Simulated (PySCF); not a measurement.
# Run report: C9H29ClO2Si5, NMR shielding calculation

System: C9H29ClO2Si5, SMILES CO[Si@H]([SiH3])C[Si@H](Cl)C[Si](C)(C)C[Si](C)(C)OC.
Method: GIAO mPW1PW91/6-31G* NMR shielding, non-relativistic, gas phase (PySCF 2.14.0).

The geometry comes from this level: GFN2-xTB. Figures and captions count atoms from 1; the log counts them from 0 in places.

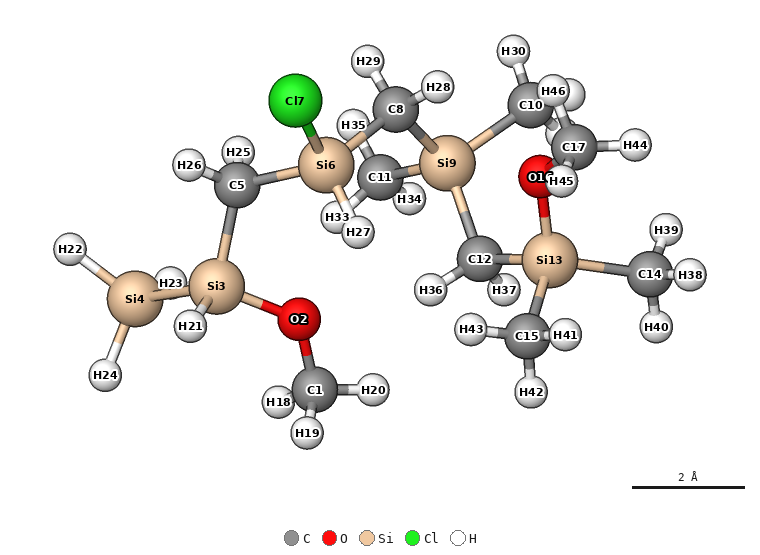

The structure (ball-and-stick view, seen at a tilt; atoms are numbered from 1 in the order of the input).

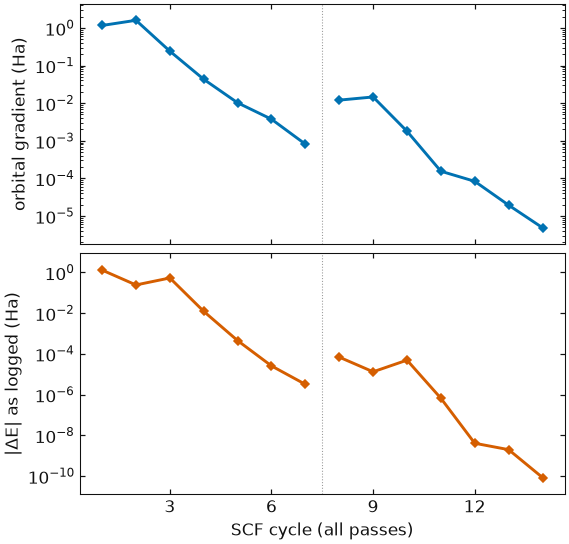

Convergence of the self-consistent field: orbital gradient and size of the energy change against the SCF cycle. The dotted line marks the change from a coarse to the final integration grid. The first 7 cycles use a coarse grid, the final grid takes over at cycle 8, and the field converges after 14 cycles in all.

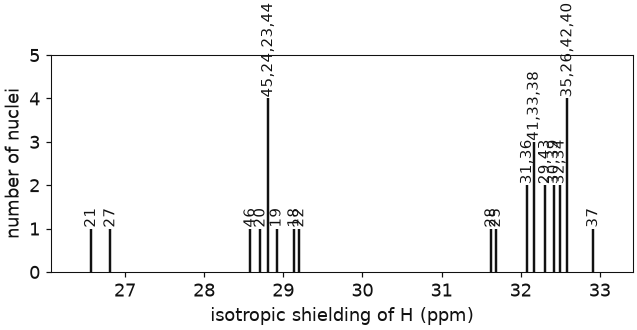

Isotropic shieldings of the hydrogen nuclei in this fixed geometry, labelled by atom number; shielding grows to the right, so chemical shift grows to the left. The least shielded is H21 (26.6 ppm), the most shielded H37 (32.9 ppm).

The input that produced these results follows, with the program's output.

**Input**
```
{"job": {"xc": "mPW1PW91", "basis": "6-31G*", "kind": "nmr", "pop": false}, "charge": 0, "multiplicity": 1}
C      2.474870    -2.445019    -0.147553
O      2.305554    -1.115949    -0.530251
Si     3.392832    -0.179404    -1.312019
Si     5.433351    -0.219530    -0.219587
C      2.574617     1.530692    -1.287138
Si     0.692326     1.601762    -1.571994
Cl     0.380914     2.981453    -3.054404
C     -0.227311     2.200548    -0.030233
Si    -0.373287     0.943085     1.403771
C     -1.691381     1.566264     2.636528
C      1.315417     0.843162     2.292416
C     -0.830082    -0.795774     0.770709
Si    -2.501783    -0.976056    -0.105260
C     -3.843210    -1.681617     1.060642
C     -2.375570    -2.102763    -1.643971
O     -2.857015     0.565661    -0.532415
C     -3.939161     1.033141    -1.281378
H      3.428958    -2.585974     0.368188
H      2.452540    -3.101685    -1.021029
H      1.659503    -2.711536     0.525650
H      3.488387    -0.663431    -2.707011
H      6.302731     0.911332    -0.559696
H      5.300686    -0.195236     1.246315
H      6.214699    -1.434936    -0.500857
H      2.801771     2.016664    -0.338689
H      3.080725     2.121157    -2.049561
H      0.157613     0.361929    -2.132317
H     -1.235220     2.481747    -0.326154
H      0.244945     3.111795     0.339561
H     -1.430955     2.536736     3.047469
H     -2.654053     1.661219     2.146366
H     -1.810803     0.879658     3.468614
H      2.048723     0.347928     1.665673
H      1.243276     0.284967     3.220398
H      1.698367     1.829600     2.534422
H     -0.045066    -1.106340     0.087692
H     -0.803233    -1.498447     1.601287
H     -4.801387    -1.782023     0.557638
H     -3.989782    -1.028632     1.916149
H     -3.575420    -2.661443     1.442390
H     -3.318332    -2.153703    -2.182499
H     -2.096147    -3.119036    -1.386014
H     -1.625661    -1.724071    -2.332775
H     -4.884866     0.817612    -0.777725
H     -3.955564     0.574209    -2.271992
H     -3.831285     2.112953    -1.392146
```

The first line tells a small driver script what to run in PySCF; the rest is the geometry in Å.

Run as:
```bash
OMP_NUM_THREADS=1 python <driver script> task.json out
```

**The program's output**
```
coarse grid: 39672 points
cycle   1  E = -2418.4624825767  dE =  1.292e+00  |g| = 1.160e+00  |ddm| = 5.780e+00
cycle   2  E = -2418.2220687358  dE =  2.404e-01  |g| = 1.591e+00  |ddm| = 2.617e+00
cycle   3  E = -2418.7522856894  dE = -5.302e-01  |g| = 2.407e-01  |ddm| = 1.755e+00
cycle   4  E = -2418.7644280955  dE = -1.214e-02  |g| = 4.308e-02  |ddm| = 2.485e-01
cycle   5  E = -2418.7648728169  dE = -4.447e-04  |g| = 1.022e-02  |ddm| = 4.852e-02
cycle   6  E = -2418.7648982250  dE = -2.541e-05  |g| = 3.747e-03  |ddm| = 1.558e-02
cycle   7  E = -2418.7649013806  dE = -3.156e-06  |g| = 8.137e-04  |ddm| = 4.021e-03
final grid: 350456 points
cycle   8  E = -2418.5675881491  dE = -6.858e-05  |g| = 1.204e-02  |ddm| = 4.611e-02
cycle   9  E = -2418.5675751093  dE =  1.304e-05  |g| = 1.461e-02  |ddm| = 2.160e-02
cycle  10  E = -2418.5676238699  dE = -4.876e-05  |g| = 1.794e-03  |ddm| = 1.182e-02
cycle  11  E = -2418.5676245242  dE = -6.543e-07  |g| = 1.553e-04  |ddm| = 1.727e-03
cycle  12  E = -2418.5676245282  dE = -4.031e-09  |g| = 8.373e-05  |ddm| = 2.982e-04
cycle  13  E = -2418.5676245302  dE = -1.957e-09  |g| = 1.948e-05  |ddm| = 1.191e-04
cycle  14  E = -2418.5676245303  dE = -8.367e-11  |g| = 4.894e-06  |ddm| = 2.562e-05
converged SCF energy = -2418.5676245303

GIAO shielding tensors (ppm)
atom      isotropic    diamagn.    paramagn.     s11        s22        s33       span
  0 C      144.893     244.656     -99.763    120.267    123.049    191.362     71.095
  1 O      329.566     407.930     -78.363    287.843    341.606    359.250     71.407
  2 Si     397.924     885.493    -487.569    339.811    389.523    464.438    124.627
  3 Si     503.366     881.759    -378.393    496.558    504.911    508.629     12.071
  4 C      187.440     252.167     -64.726    162.943    193.986    205.392     42.448
  5 Si     393.857     882.773    -488.916    349.979    413.109    418.482     68.503
  6 Cl     950.912    1149.722    -198.810    876.393    974.634   1001.708    125.315
  7 C      184.387     255.804     -71.417    175.436    185.015    192.710     17.275
  8 Si     409.677     886.169    -476.492    401.508    407.663    419.861     18.353
  9 C      193.376     254.342     -60.966    188.972    190.649    200.507     11.534
 10 C      193.385     257.740     -64.355    189.120    191.233    199.800     10.680
 11 C      192.303     261.867     -69.564    180.680    192.944    203.285     22.604
 12 Si     399.442     886.356    -486.914    376.247    391.928    430.150     53.903
 13 C      194.772     252.542     -57.769    187.404    194.072    202.841     15.437
 14 C      194.996     255.633     -60.638    188.405    194.302    202.280     13.875
 15 O      312.900     406.689     -93.790    267.180    333.995    337.524     70.345
 16 C      146.260     240.400     -94.139    121.269    124.931    192.581     71.312
 17 H       29.140      31.607      -2.467     24.129     28.216     35.074     10.945
 18 H       28.915      30.871      -1.955     25.443     25.760     35.543     10.099
 19 H       28.712      33.597      -4.885     23.187     29.632     33.318     10.131
 20 H       26.570      30.831      -4.261     23.684     24.419     31.606      7.922
 21 H       29.202      28.306       0.896     25.550     27.264     34.793      9.243
 22 H       28.820      31.122      -2.302     25.062     28.468     32.930      7.869
 23 H       28.818      28.207       0.611     25.089     26.694     34.670      9.581
 24 H       31.688      35.259      -3.572     28.290     31.679     35.093      6.802
 25 H       32.560      30.276       2.284     26.192     31.784     39.704     13.512
 26 H       26.814      38.205     -11.391     24.213     25.540     30.689      6.476
 27 H       31.629      36.138      -4.509     27.066     30.550     37.272     10.206
 28 H       32.284      34.164      -1.880     28.515     30.769     37.569      9.054
 29 H       32.406      31.982       0.425     27.747     29.873     39.599     11.852
 30 H       32.073      33.768      -1.695     26.933     31.929     37.358     10.425
 31 H       32.483      33.136      -0.653     28.772     29.753     38.925     10.153
 32 H       32.164      39.202      -7.038     26.361     30.429     39.701     13.340
 33 H       32.502      34.892      -2.390     28.166     30.094     39.246     11.080
 34 H       32.559      34.834      -2.275     29.363     29.498     38.816      9.453
 35 H       32.088      42.872     -10.784     26.321     29.716     40.226     13.905
 36 H       32.916      38.258      -5.342     28.540     31.855     38.354      9.814
 37 H       32.191      29.511       2.680     27.684     29.847     39.044     11.360
 38 H       32.427      32.354       0.073     27.286     31.901     38.096     10.810
 39 H       32.638      31.801       0.837     28.611     30.339     38.965     10.354
 40 H       32.145      31.239       0.906     27.661     29.792     38.982     11.321
 41 H       32.601      33.515      -0.914     29.184     29.904     38.716      9.532
 42 H       32.332      36.097      -3.765     27.443     31.464     38.089     10.646
 43 H       28.823      28.122       0.700     23.804     26.590     36.074     12.269
 44 H       28.771      29.538      -0.768     24.403     26.467     35.442     11.039
 45 H       28.585      29.791      -1.206     23.478     27.297     34.979     11.501
```

**Results in brief**

```tsv
quantity	value
outcome	converged
total energy	−2418.567625 hartree
HOMO	−7.47 eV
LUMO	−0.05 eV
dipole moment	2.79 D
isotropic shielding, C	144.9 to 195.0 ppm
isotropic shielding, O	312.9 to 329.6 ppm
isotropic shielding, Si	393.9 to 503.4 ppm
isotropic shielding, Cl	950.9 ppm
isotropic shielding, H	26.6 to 32.9 ppm
hardware	1 CPU thread, shared host
wall time	3.8 min
peak memory	2.3 GiB
```

Hardware: one thread of Arm Neoverse V1. The machine was shared with other jobs.
